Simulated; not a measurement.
# PbC (model cell, started as wurtzite): phonon inputs changed

Which inputs matter for the phonons of PbC (model cell, started as wurtzite), and which break the run?

Method: DFT PBEsol, scalar-relativistic, plane waves, PAW.

The structure was built from a prototype and need not be the compound's stable phase.

## (1) Starting point

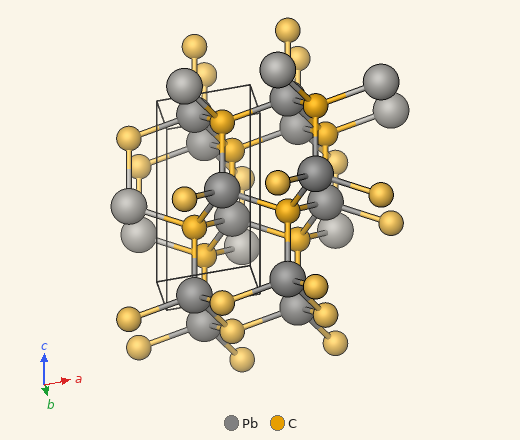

The cell as given, from a free direction (lead grey, carbon orange). 2×2×1 cells are drawn. Some periodic images of atoms are drawn too.

## (2) Zone-centre response

The cell comes from relaxations at this level that are not shown. The zone centre comes first: it holds the modes that light can see, as far as symmetry allows. No field response is asked, since the mesh shows no gap.

The input, input.yaml:

```yaml
crystal:
  lattice:
    - [3.7200962643, 0.0, 0.0]
    - [-1.8600481321, 3.2216978694, 0.0]
    - [0.0, 0.0, 6.096187672]
  atoms:
    - { symbol: Pb, position: [0.3333333333, 0.6666666667, -0.000285773] }
    - { symbol: Pb, position: [0.6666666667, 0.3333333333, 0.499714227] }
    - { symbol: C, position: [0.3333333333, 0.6666666667, 0.375285773] }
    - { symbol: C, position: [0.6666666667, 0.3333333333, 0.875285773] }
kpoints:
  mp_grid: { grid: [12, 12, 6] }
hamiltonian:
  xc: pbesol
scf:
  occupations: { method: methfessel_paxton, width: 0.15 }
output:
  eigenvalues: true
phonons:
  method: dfpt
```

Run with:

```
> dft run input.yaml --threads 4 --pin off --max-ram 7168MiB --backend cpu --events-out ev --progress --plain --runs-dir out
```

Numbers of over 12 decimals in the logs are rounded to 6 here.

Log:

```text
Engine: dft, aarch64-unknown-linux-gnu
Pseudopotentials: kind: paw
Pseudopotential: Pb, paw, valence charge 14, recommended cutoff 420 eV (normal), Pb.paw
Pseudopotential: C, paw, valence charge 4, recommended cutoff 420 eV (normal), C.paw
Functional definition: PBEsol
  exchange = pbesol_x
  correlation = pbesol_c
Crystal: 4 atoms, lattice volume = 73.063 Å³
Basis set: ecut = 420 eV, 1401 PW (Γ), exchange–correlation on 50×50×96 points (8 copies of the dense FFT grid, shifted against one another)
Bands: 22, of which v1, the nominal top of the filled ones, is band 18 counted from 1 (17 counted from 0)
Symmetry: 12 space group operations
k-points: 242 of 864 (irreducible under 2 space group operations, time reversal used)
Non-local potential: Pb, projectors of the file, l = 0: 2, l = 1: 2, l = 2: 2, l = 3: 2
Non-local potential: C, projectors of the file, l = 0: 2, l = 1: 2, l = 2: 1
PAW form: soft (Blöchl's): semilocal exchange-correlation on the pseudo side does not see the compensation charge
PAW frozen core: Pb, regenerated for the run's functional, and the local potential with it (the file was generated under x = pbe(κ = 0.804, μ = 0.219515), c = pbe(β = 0.066725))
PAW frozen core: C, regenerated for the run's functional, and the local potential with it (the file was generated under x = pbe(κ = 0.804, μ = 0.219515), c = pbe(β = 0.066725))
PAW one-centre angular grid: Pb, 590 points (default); XC on 64 Gauss nodes
PAW one-centre angular grid: C, 110 points (default); XC on 64 Gauss nodes
Initial density: superposition of atomic densities (neutral atoms: chi_scale 0, normalization atom), corrected by the library's trained network
Initial wavefunctions: pseudopotential atomic-orbital guess
Functional: x = pbesol(κ = 0.804, μ = 0.123457), c = pbesol(β = 0.046)
SCF iter   1: F=—  HF=-23997.413914 eV  |F-HF|=—  |Δ(HF+E_count)|=         —  Δρ=8.76e-3  dr2=7.28e-2  ethr=1.77e-3  ⟨swp⟩=6.0  Hψ=26738  notcnv=0
preconditioner: auto → Resta (q_TF=auto, 2.425 Å⁻¹)  ε∞=4.0  [insulator: Δε(μ)=0.166 eV  Ē_g=15.006 eV  σ=0.150 eV  W_gap=0.54  n_scr=22 (ndim 8)  ℏωp=26.1 eV  f_vac=0.008  D(μ)=0.08/eV (n_scr^D=0)  ε∞_Penn≈4.0]
SCF iter   2: F=—  HF=-23997.393649 eV  |F-HF|=—  |Δ(HF+E_count)|=   2.03e-2  S|Δr|=    0.00e0  Δρ=2.03e-3  dr2=2.86e-3  ethr=2.02e-4  ⟨swp⟩=2.0  Hψ=8278  notcnv=0
SCF iter   3: F=—  HF=-23997.393255 eV  |F-HF|=—  |Δ(HF+E_count)|=   3.94e-4  S|Δr|=    0.00e0  Δρ=8.37e-4  dr2=5.25e-4  ethr=7.93e-6  ⟨swp⟩=3.0  Hψ=10032  notcnv=0
SCF iter   4: F=—  HF=-23997.393305 eV  |F-HF|=—  |Δ(HF+E_count)|=   4.97e-5  S|Δr|=    0.00e0  Δρ=2.33e-4  dr2=3.93e-5  ethr=1.46e-6  ⟨swp⟩=2.6  Hψ=9858  notcnv=0
SCF iter   5: F=—  HF=-23997.393322 eV  |F-HF|=—  |Δ(HF+E_count)|=   1.77e-5  S|Δr|=    0.00e0  Δρ=3.56e-5  dr2=9.56e-7  ethr=1.09e-7  ⟨swp⟩=3.0  Hψ=9585  notcnv=0
SCF iter   6: F=—  HF=-23997.393323 eV  |F-HF|=—  |Δ(HF+E_count)|=   2.80e-7  S|Δr|=    0.00e0  Δρ=7.17e-6  dr2=3.05e-8  ethr=2.66e-9  ⟨swp⟩=2.8  Hψ=10673  notcnv=0
SCF iter   7: F=—  HF=-23997.393323 eV  |F-HF|=—  |Δ(HF+E_count)|=   3.22e-8  S|Δr|=    0.00e0  Δρ=1.14e-6  dr2=1.23e-9  ethr=8.48e-11  ⟨swp⟩=3.0  Hψ=10359  notcnv=0
SCF iter   8: F=—  HF=-23997.393323 eV  |F-HF|=—  |Δ(HF+E_count)|=   2.25e-9  S|Δr|=    0.00e0  Δρ=2.99e-7  dr2=7.31e-11  ethr=3.42e-12  ⟨swp⟩=2.0  Hψ=7261  notcnv=0
SCF iter   9: F=-23997.393323 eV  HF=-23997.393323 eV  |F-HF|=0.00e0  |Δ(HF+E_count)|=  2.55e-11  S|Δr|=    0.00e0  Δρ=5.96e-8  dr2=2.24e-12  ethr=1.00e-12  ⟨swp⟩=9.2  Hψ=33153  notcnv=0
SCF 1 converged in 9 iterations: F = -23997.393323 eV  dr2 = 2.24e-12
  greatest PAW one-centre occupation: 0.978 electrons in one spin orbital (limit 2), on the Pb atom at site 1 (counted from 0), in its partial waves of l = 2
DFPT response loops at Γ: preconditioner auto → Kerker (q_TF=auto, 2.425 Å⁻¹) (partly filled bands, converged f_vac=0.009); β = 1.00, the filter's whole step (`scf.mixing.beta` (0.50) is not read by the response loops under this deck's `scf.mixing.preconditioner`; to damp them name `kerker` or `kerker_dos`, under which they read `scf.mixing.beta`, and type it under 1.00, their step now; both keys bind the ground state too); Broyden in place of MSR1
SCF converged after 9 iterations
Stability not checked: this state was not tested for a lower state beside it, because cold or Methfessel-Paxton smearing, or corrected tetrahedra, fill the levels in a way that the test cannot read (fill_not_monotonic; see scf.lower_state_search)
Free energy (F): -23997.393323 eV
Harris-Foulkes:  -23997.393323 eV  (|F-HF|=0.00e0)
Internal energy: -23997.393646 eV  (E = F + TS)
E sigma→0 (E₀):  -23997.393404 eV
Entropy (-TS):   0.000324 eV (0.081 meV/atom)
Fermi energy:    10.554762 eV
Step filling:    the computed levels leave a gap of 0.0000 eV = 0.0 smearing widths at the electron count; against every level under it full and every level over it empty, smearing changes F+E_penalty+E_count by +0.099 meV and its σ→0 estimate by +0.018 meV
--- Per-component energies (eV) ---
  E_band       = -46.769537
  E_kinetic    = 753.577905
  E_local      = -2261.143207  (includes V_loc(G=0)·N_el)
  E_nonlocal   = 761.546983
  E_hartree    = 890.767939
  E_xc         = -527.336769
  E_vxc        = -377.171389  (∫ρ·V_xc dr)
  E_paw        = -20714.582385  (= ΣΔE_a)
  E_vpaw       = -705.115864  (= ΣTr[D̂ρ^β])
  E_aug_tail   = 0.000104  (compensation charges beyond the density's cutoff)
  E_ewald      = -2900.390651
  E_core_change = 0.166434  (= ΣΔE_core)
  E_smearing   = 0.000324  (= −TS)
  E_closure    = 0.000000  (closes the sum)
  Σ components = -23997.393323   (vs F -23997.393323, Δ=0.00e0)
--- Band table (eV; the first three rows and the last of 242) ---
  k-point 0: bands = [... 14 lower, 9.2799, 9.4931, 10.4424, 10.5535, 10.5535, 10.7916, 15.8862, 15.8862]
  k-point 1: bands = [... 14 lower, 9.3537, 9.3537, 10.4536, 10.4536, 10.8661, 10.9981, 15.6781, 15.9631]
  k-point 2: bands = [... 14 lower, 9.5627, 9.5627, 10.1941, 10.1941, 11.0813, 11.4500, 15.0960, 15.9413]
  k-point 241: bands = [... 14 lower, 6.9463, 6.9463, 8.4918, 8.4918, 12.8214, 12.8214, 15.0744, 15.0744]
--- Phonons (Γ-DFPT): 4 representative perturbations + reference, on 242 of 864 k-points (Σ response iterations 12) ---
  k mesh reduced under 2 symmetry operations, with k and −k counted as one. Each operation leaves every solved perturbation unchanged. A smaller set is not used because it would not reduce the number of displacements times k-points to solve
  ASR residual: 1.824e-5 → 0.000e0 eV/Å²; symmetrization residual: 3.874e-6 eV/Å²
  ASR residual per site (eV/Å²): 1.82e-5 1.82e-5 1.74e-5 1.74e-5
  Γ frequencies (cm⁻¹): 0.00 0.00 0.00 60.07 60.07 162.40 467.86 478.71 478.71 484.29 484.29 546.31
  non-analytic LO–TO correction: not included (Born effective charges unavailable; polar crystals: no LO–TO splitting at Γ)
```

Run time: 2.6 min. Hardware: 4 threads of Arm Neoverse N1, shared host; peak memory 1.4 GiB; 7 min of CPU time.

Numbers from this step:

```yaml
volume_per_atom: 18.27 Å³
gap_on_the_k_mesh: 0 eV
sum_rule_residual_before_enforcement: 1.82e-5 eV/Å²
point_group: 6mm
highest_optical_mode_at_the_zone_centre_no_lo_to_term: 546.3 cm⁻¹
lowest_optical_zone_centre_mode: 60.07 cm⁻¹
```

Patterns of degenerate modes are one choice out of their space. Modes at Γ, with each element's share of the kinetic energy:

```csv
mode,frequency (cm⁻¹),symmetry,Pb %,C %
1,0.0,acoustic,95,5
2,0.0,acoustic,95,5
3,0.0,acoustic,95,5
4,60.1,E2,96,4
5,60.1,E2,96,4
6,162.4,B1,100,0
7,467.9,A1,5,95
8,478.7,E2,4,96
9,478.7,E2,4,96
10,484.3,E1,5,95
11,484.3,E1,5,95
12,546.3,B1,0,100
```

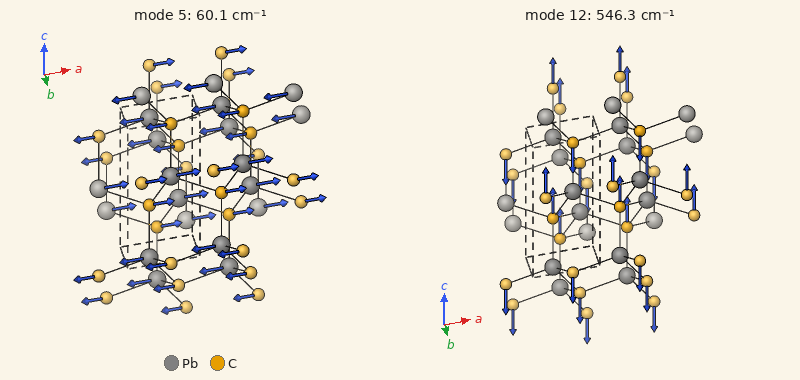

Displacement patterns of modes 5 and 12 at Γ; arrows are exaggerated. 2×2×1 cells are drawn. Some periodic images of atoms are drawn too.

Before it was imposed, the acoustic sum rule was missed by 1.8e-5 eV/Å². Small misses are needed for a sound result but don't prove that mesh and cutoff are converged. The lowest optical mode is real, 60.1 cm⁻¹.

## (3) Phonons on a q mesh

The mesh has a single point along some directions, so zone-edge points there are not solved. Linear response on a 2×2×1 q mesh gives force constants as far as a supercell of that size would.

input.yaml, as its differences from that of step 2:

```diff
@@ -20 +20,9 @@
   method: dfpt
+  qmesh: [2, 2, 1]
+  temperatures: { t_max: 1000, t_step: 50 }
+  qpath:
+    path:
+      - [[0.0, 0.0, 0.0], [0.5, 0.0, 0.0], [0.33333333, 0.33333333, 0.0], [0.0, 0.0, 0.0], [0.0, 0.0, 0.5], [0.5, 0.0, 0.5], [0.33333333, 0.33333333, 0.5], [0.0, 0.0, 0.5]]
+      - [[0.5, 0.0, 0.5], [0.5, 0.0, 0.0]]
+      - [[0.33333333, 0.33333333, 0.5], [0.33333333, 0.33333333, 0.0]]
+    npoints: 10
```

Log:

```text
[...]
Crystal: 4 atoms, lattice volume = 73.063 Å³
Basis set: ecut = 420 eV, 1401 PW (Γ), exchange–correlation on 50×50×96 points (8 copies of the dense FFT grid, shifted against one another)
Bands: 22, of which v1, the nominal top of the filled ones, is band 18 counted from 1 (17 counted from 0)
Symmetry: 12 space group operations
k-points: 76 of 864 (time reversal used)
[...]
SCF iter   1: F=—  HF=-23997.414113 eV  |F-HF|=—  |Δ(HF+E_count)|=         —  Δρ=8.76e-3  dr2=7.28e-2  ethr=1.77e-3  ⟨swp⟩=6.0  Hψ=8459  notcnv=0
[...]
SCF iter   9: F=-23997.393323 eV  HF=-23997.393323 eV  |F-HF|=0.00e0  |Δ(HF+E_count)|=  5.46e-11  S|Δr|=    0.00e0  Δρ=5.77e-8  dr2=1.99e-12  ethr=1.00e-12  ⟨swp⟩=9.0  Hψ=10270  notcnv=0
SCF 1 converged in 9 iterations: F = -23997.393323 eV  dr2 = 1.99e-12
[...]
NSCF: frozen V_eff on 76 k-points
[...]
DFPT response loops at q = (0, 0, 0) (fractional): preconditioner auto → Kerker (q_TF=auto, 2.425 Å⁻¹) (partly filled bands, converged f_vac=0.009); β = 1.00, the filter's whole step (`scf.mixing.beta` (0.50) is not read by the response loops under this deck's `scf.mixing.preconditioner`; to damp them name `kerker` or `kerker_dos`, under which they read `scf.mixing.beta`, and type it under 1.00, their step now; both keys bind the ground state too); Broyden in place of MSR1
[...]
SCF converged after 9 iterations
[...]
Free energy (F): -23997.393323 eV
[...]
Internal energy: -23997.393646 eV  (E = F + TS)
E sigma→0 (E₀):  -23997.393404 eV
Entropy (-TS):   0.000324 eV (0.081 meV/atom)
Fermi energy:    10.554762 eV
[...]
--- Band table (eV; the first three rows and the last of 76) ---
  k-point 0: bands = [... 14 lower, 9.2799, 9.4931, 10.4424, 10.5535, 10.5535, 10.7916, 15.8862, 15.8862]
  k-point 1: bands = [... 14 lower, 9.3537, 9.3537, 10.4536, 10.4536, 10.8661, 10.9981, 15.6781, 15.9631]
  k-point 2: bands = [... 14 lower, 9.5627, 9.5627, 10.1941, 10.1941, 11.0813, 11.4500, 15.0960, 15.9413]
  k-point 75: bands = [... 14 lower, 6.3145, 6.3145, 8.7003, 8.7003, 12.8009, 12.8009, 15.3644, 15.3644]
--- Phonons (Γ-DFPT): 4 representative perturbations + reference (Σ response iterations 12) ---
  ASR residual: 2.294e-5 → 0.000e0 eV/Å²; symmetrization residual: 3.062e-6 eV/Å²
  ASR residual per site (eV/Å²): 2.29e-5 2.29e-5 1.69e-5 1.69e-5
[...]
--- Phonons (arbitrary-q DFPT): 2 irreducible q on the 2×2×1 mesh ---
  q = [0.0000, 0.0000, 0.0000] (star 1, of the zone-centre solve; hermiticity 4.16e-7, symmetrization 3.03e-11): -0.00 -0.00 0.00 60.07 60.07 162.40 467.86 478.71 478.71 484.29 484.29 546.31
  q = [0.0000, -0.5000, 0.0000] (star 3, 6 solved perturbations on 242 of 864 k-point pairs; hermiticity 2.15e-7, symmetrization 9.42e-11): 61.10 83.07 85.38 105.70 146.55 150.28 493.71 496.03 504.16 521.18 546.78 552.06
  sum rule: each row above includes the acoustic sum rule's correction from the zone centre's row sums; it moved no ω² by more than (0.62 cm⁻¹)²
  mesh force constants: q→R imaginary residual 1.35e-17; ASR residual 2.294e-5 → 0.000e0 eV/Å²; symmetrization residual 1.599e-14 eV/Å²
  interpolated dispersion: 93 rows × 12 modes
  density of states and harmonic sums: on the 20×20×10 q-mesh, interpolated from the force constants of a 2×2×1 supercell (no non-analytic term)
  largest difference from the sums on the solved wave vectors: F 1.52e-1 eV, S 2.17e-4 and C_V 6.46e-5 eV/K
  zero-point energy: 0.227051 eV/cell   skipped modes (ω ≤ 0): 3   left out of the sums: 6.25e-5 of the cell's modes: C_V's classical limit lies that fraction below 3 k_B per atom; for a crystal, a wire or a layer, F and S can be off by more, and a phonons.interpolated_qmesh denser along its periods is the remedy for the sampling
```

Elapsed: 4.1 min, on 4 threads; peak memory 1.2 GiB; 13 min of CPU time.

This step gave:

```
sum-rule residual before enforcement                          : 2.29e-5 eV/Å²
lowest mode on the q mesh (acoustic modes at Γ apart)         : 60.07 cm⁻¹
highest frequency at a solved wavevector (no LO-TO term at Γ) : 552.1 cm⁻¹
```

Frequencies (cm⁻¹) solved at each irreducible wavevector; negative means imaginary. Frequencies by wavevector, by row:

| q in reciprocal lattice units | star | mode 1 | mode 2 | mode 3 | mode 4 | mode 10 | mode 11 | mode 12 |
| --- | --- | --- | --- | --- | --- | --- | --- | --- |
| 0 0 0 | 1 | 0 | 0 | 0 | 60.1 | 484.3 | 484.3 | 546.3 |
| 0 -0.5 0 | 3 | 61.1 | 83.1 | 85.4 | 105.7 | 521.2 | 546.8 | 552.1 |

Symmetry leaves 2 wavevectors to solve. The lowest mode among them, the acoustic zeros apart, lies at Γ and is real, 60.1 cm⁻¹.

## (4) Test: finite displacements in the unit cell alone

The change under test: finite displacements in the unit cell alone. Against the base run the input also has a cap on SCF iterations.

input.yaml, the sections that differ from step 3:

```yaml
scf:
  occupations: { method: methfessel_paxton, width: 0.15 }
  max_iter: 60
phonons:
  method: fd
# crystal, kpoints, hamiltonian, output: as in step 3
```

Log:

```text
Error: invalid value for `phonons.supercell`: required by the finite-displacement method on a deck with neither qmesh nor qpoints — the diagonal repeat sets the real-space truncation of the force constants; set supercell: [n1, n2, n3], or qmesh: [n1, n2, n3] to solve the wavevectors of that mesh each in its own smallest supercell, or method: dfpt for the supercell-free response
```

The job ended after 0.02 s (4 threads; peak memory 0.15 GiB).

The input was rejected at the start.

The program's message: “Error: invalid value for `phonons.supercell`: required by the finite-displacement method on a deck with neither qmesh nor qpoints — the diagonal repeat sets the real-space truncation of the force cons …”

The fault put into the input: finite displacements without a supercell.

## (5) Test: Gaussian smearing 0.01 eV

The change under test: Gaussian smearing 0.01 eV. Smearing changes how the states near the Fermi level or the gap screen a displacement.

input.yaml, the sections that differ from step 4:

```yaml
scf:
  occupations: { method: gaussian, width: 0.01 }
phonons:
  method: dfpt
  qmesh: [2, 2, 1]
  temperatures: { t_max: 1000, t_step: 50 }
  qpath:
    path:
      - [[0.0, 0.0, 0.0], [0.5, 0.0, 0.0], [0.33333333, 0.33333333, 0.0], [0.0, 0.0, 0.0], [0.0, 0.0, 0.5], [0.5, 0.0, 0.5], [0.33333333, 0.33333333, 0.5], [0.0, 0.0, 0.5]]
      - [[0.5, 0.0, 0.5], [0.5, 0.0, 0.0]]
      - [[0.33333333, 0.33333333, 0.5], [0.33333333, 0.33333333, 0.0]]
    npoints: 10
# crystal, kpoints, hamiltonian, output: as in step 4
```

Log:

```text
[...]
Crystal: 4 atoms, lattice volume = 73.063 Å³
Basis set: ecut = 420 eV, 1401 PW (Γ), exchange–correlation on 50×50×96 points (8 copies of the dense FFT grid, shifted against one another)
Bands: 22, of which v1, the nominal top of the filled ones, is band 18 counted from 1 (17 counted from 0)
Symmetry: 12 space group operations
k-points: 76 of 864 (time reversal used)
[...]
SCF iter   1: F=—  HF=-23997.414265 eV  |F-HF|=—  |Δ(HF+E_count)|=         —  Δρ=8.77e-3  dr2=7.29e-2  ethr=1.77e-3  ⟨swp⟩=6.8  Hψ=8778  notcnv=0
[...]
SCF iter  10: F=-23997.393435 eV  HF=-23997.393435 eV  |F-HF|=0.00e0  |Δ(HF+E_count)|=  1.09e-11  Δρ=7.19e-8  dr2=5.44e-12  ethr=1.00e-12  ⟨swp⟩=8.1  Hψ=9731  notcnv=0
SCF 1 converged in 10 iterations: F = -23997.393435 eV  dr2 = 5.44e-12
[...]
SCF converged after 10 iterations
Free energy (F): -23997.393435 eV
[...]
Internal energy: -23997.393422 eV  (E = F + TS)
E sigma→0 (E₀):  -23997.393428 eV
Entropy (-TS):   -0.000013 eV (-0.003 meV/atom)
Fermi energy:    10.553552 eV
[...]
--- Band table (eV; the first three rows and the last of 76) ---
  k-point 0: bands = [... 14 lower, 9.2799, 9.4931, 10.4423, 10.5536, 10.5536, 10.7916, 15.8862, 15.8862]
  k-point 1: bands = [... 14 lower, 9.3537, 9.3537, 10.4537, 10.4537, 10.8661, 10.9980, 15.6780, 15.9631]
  k-point 2: bands = [... 14 lower, 9.5627, 9.5627, 10.1941, 10.1941, 11.0813, 11.4500, 15.0959, 15.9412]
  k-point 75: bands = [... 14 lower, 6.3145, 6.3145, 8.7002, 8.7002, 12.8008, 12.8008, 15.3644, 15.3644]
[...]
ASR residual: 1.896e-5 → 0.000e0 eV/Å²; symmetrization residual: 3.165e-6 eV/Å²
  ASR residual per site (eV/Å²): 1.90e-5 1.90e-5 6.69e-6 6.69e-6
[...]
--- Phonons (arbitrary-q DFPT): 2 irreducible q on the 2×2×1 mesh ---
[...]
interpolated dispersion: 93 rows × 12 modes
[...]
```

Wall time 4 min (4 threads); peak memory 1.2 GiB; 13 min of CPU time.

Numbers from this step:

| Property | Result |
| --- | --- |
| sum-rule residual before enforcement | 1.90e-5 eV/Å² |
| lowest optical zone-centre mode | 59.9 cm⁻¹ |
| lowest mode on the q mesh (acoustic modes at Γ apart) | 59.9 cm⁻¹ |
| highest frequency at a solved wavevector (no LO-TO term at Γ) | 552.0 cm⁻¹ |

Frequencies (cm⁻¹) solved at each irreducible wavevector; negative means imaginary. Frequencies by wavevector, by row:

| q in reciprocal lattice units | star | mode 1 | mode 2 | mode 3 | mode 4 | mode 10 | mode 11 | mode 12 |
| --- | --- | --- | --- | --- | --- | --- | --- | --- |
| 0 0 0 | 1 | 0 | 0 | 0 | 59.9 | 484.4 | 484.4 | 546.3 |
| 0 -0.5 0 | 3 | 61.1 | 83 | 85.4 | 105.7 | 521.2 | 546.7 | 552 |

Patterns of degenerate modes are one choice out of their space. The modes at Γ (shares of kinetic energy by element, %):

```csv
mode,frequency (cm⁻¹),symmetry,Pb %,C %
1,0.0,acoustic,95,5
2,0.0,acoustic,95,5
3,0.0,acoustic,95,5
4,59.9,E2,96,4
5,59.9,E2,96,4
6,162.4,B1,100,0
7,468.0,A1,5,95
8,474.2,E2,4,96
9,474.2,E2,4,96
10,484.4,E1,5,95
11,484.4,E1,5,95
12,546.3,B1,0,100
```

With Gaussian smearing 0.01 eV the modes on the same q mesh, paired by rank, move by up to 4.5 cm⁻¹.

(Part 1 of 2 ends here.)

[Logs are printed without paths, hosts, clocks, repeated set-up lines and the standing remarks that a program may print on its own settings, such as how far it seeks lower states.]

[Hosts, paths, dates, database ids (printed as entryN), source tags and the programs' standing remarks are cut or masked in the printed files.]
